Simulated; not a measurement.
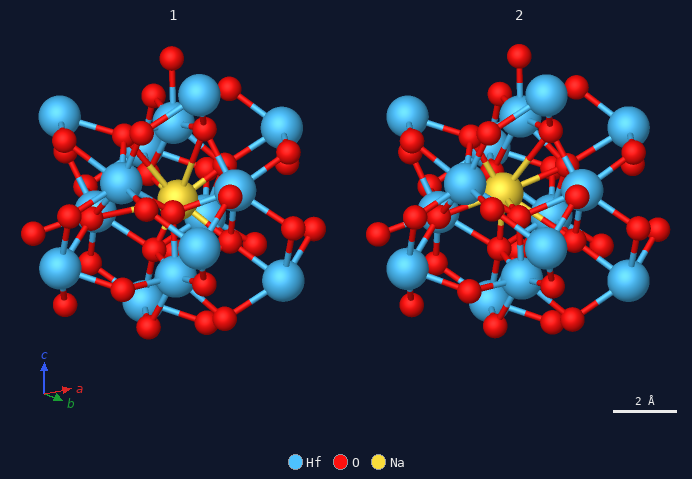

Two geometries of a defect cell of composition Hf32O64Na, drawn at one scale. One is the start of a relaxation, the other its converged end. Style: ball-and-stick. Shown: the atoms within 5.0 Å of the atom that moves most (axes of the cell of the calculation (origin shifted)), from a free direction.

All numbers below come from an electronic-structure code, DFT, PBEsol, PAW, plane waves. (plane-wave cutoff 420 eV; k-point mesh 1 × 1 × 1; mesh shifted by (0.25, 0.25, 0.25); collinear spin; atoms relaxed in a fixed cell; force threshold 0.03 eV/Å; at most 80 steps)

### Which geometry has the lower energy?

Structure 2 is the relaxed one. After 7 geometry steps the energy has fallen by 5.461 eV per cell of the calculation. The largest force component goes from 11 to 0.014 eV/Å. The atom that moves furthest is the Na atom (0.77 Å roughly along [−2 −3 1]). By element the largest moves are Na 0.77 Å, O 0.42 Å, Hf 0.21 Å. The lattice vectors keep their values. Some distances before and after: Hf–Na 1.915 → 2.709 Å, Na–O 2.974 → 2.272 Å, Na–O 2.838 → 2.165 Å, Na–O 2.138 → 2.737 Å. Among the angles between lasting bonds that change: O–Na–O 134.1° → 101.5°, O–Na–O 142.0° → 172.9°, Hf–O–Na 111.6° → 80.9°.

Cost: the PBEsol relaxation behind this (97 atoms in its input) took 12 s on one NVIDIA GB200 GPU, with 8 threads of Arm Neoverse V2. The command was `dft run in.yaml --threads 8 --pin off --max-ram 118750MiB --runs-dir r --events-out ev --progress --plain --backend cuda --devices 0, --max-vram 170GiB`. The host was shared with other jobs. The program was a development build.
